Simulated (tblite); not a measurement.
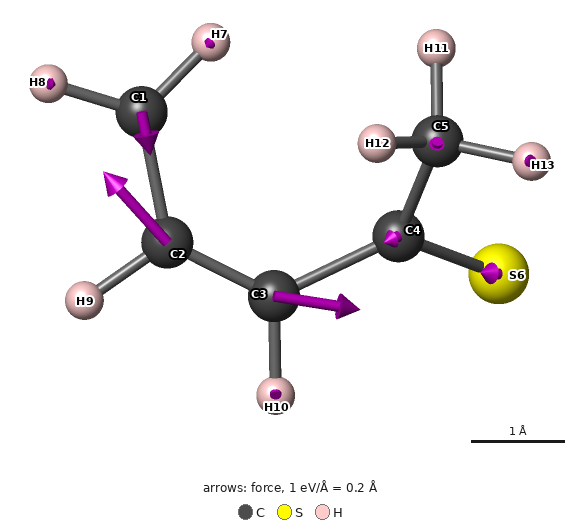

Starting geometry of C5H7S (multiplicity 2) with the computed forces as purple arrows. Style: ball-and-stick. Shown at a tilt.

Method: GFN2-xTB geometry optimisation, gas phase (tblite). 

> Is this structure relaxed? If not, where do the atoms go?

It isn't relaxed: the largest force vector, on C2, is 5.31 eV/Å. The final displacements have little in common with the starting forces (cosine between the two patterns 0.17). S6 moves most after the best rigid fit: 0.90 Å. Largest moves by element: S 0.90 Å, H 0.60 Å, C 0.23 Å. Among the contacts that change: C3–C4 1.498 → 1.370 Å, C2–C3 1.320 → 1.429 Å, C1–C2 1.447 → 1.341 Å, C4–C5 1.530 → 1.493 Å. Among the angles between lasting bonds that change: C3–C4–C5 118.5° → 125.2°, C3–C2–H9 118.4° → 113.8°, C1–C2–H9 113.1° → 117.6°. Among other motions, groups turn about C3–C4 by about 40°, C4–C5 by about 25°. Over 93 geometry steps the energy falls by 0.790 eV. Cost: 0.4 s on 1 thread of Arm Neoverse V2, with other jobs on the host.
